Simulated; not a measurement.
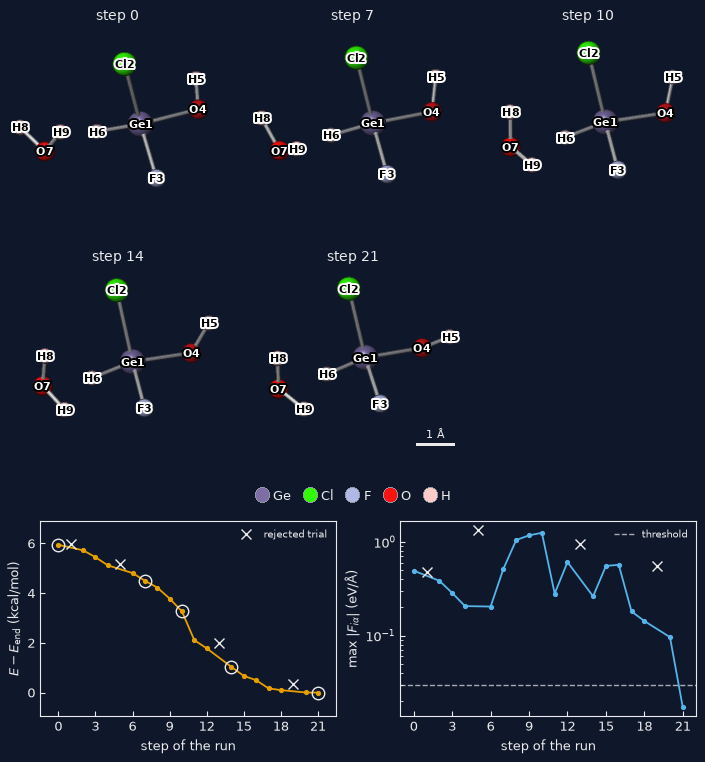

Frames of a relaxation of GeH$_{4}$O$_{2}$ClF, marked on the history of the run. Style: ball-and-stick. Shown at a tilt.

The run was meant to prepare an end point of a later path (reaction) calculation, from a guessed geometry; whether the relaxed structure still is that end point isn't judged here.

The calculation used RKS BLYP/def2-SVP. Set-up: no spin polarisation; force threshold 0.03 eV/Å; at most 50 steps.

Describe the path.

The largest moves after the best rigid fit, 1.08 Å, are those of H5 and H9. By element the largest moves are H 1.08 Å, Cl 0.74 Å, F 0.54 Å, O 0.41 Å, Ge 0.39 Å. Among the contacts that change: Ge1–O7 2.972 → 2.839 Å, Ge1–F3 1.742 → 1.775 Å, Ge1–Cl2 2.216 → 2.202 Å, O7–H9 0.993 → 0.980 Å. Bond angles that change, for instance: O4–Ge1–H6 112.4° → 105.4°, Cl2–Ge1–H6 112.2° → 117.4°, F3–Ge1–O4 101.6° → 105.0°. Among other motions, groups turn about Ge1–O4 by about 120°. The energy falls by 5.95 kcal/mol in 17 accepted moves (21 points after the start). The largest force component goes from 0.49 to 0.017 eV/Å. The line search rejected the trial steps at points 1, 5, 13, 19 of the run, counted from 0. From step 0 to 7: H9 moves most (0.45 Å), energy −1.45 kcal/mol. From step 7 to 10: H8 moves most (0.51 Å), energy −1.24 kcal/mol. From step 10 to 14: H5 moves most (0.40 Å), energy −2.23 kcal/mol. From step 14 to 21: H5 moves most (0.40 Å), energy −1.04 kcal/mol.

Limits of the set-up: the start holds two separate molecules, 2.6 Å apart at their closest, whose relative position is a soft coordinate and is computed without a dispersion correction.

Timing: the BLYP/def2-SVP relaxation behind this (9 atoms in its input) took 30 s on 4 threads of Arm Neoverse V1, with a peak memory of 0.17 GiB. The command was `dft run input.yaml --threads 4 --pin off --max-ram 5120MiB --backend cpu --events-out ev --progress --plain --runs-dir out`. The host was shared, so the time is rough. The program was a development build.
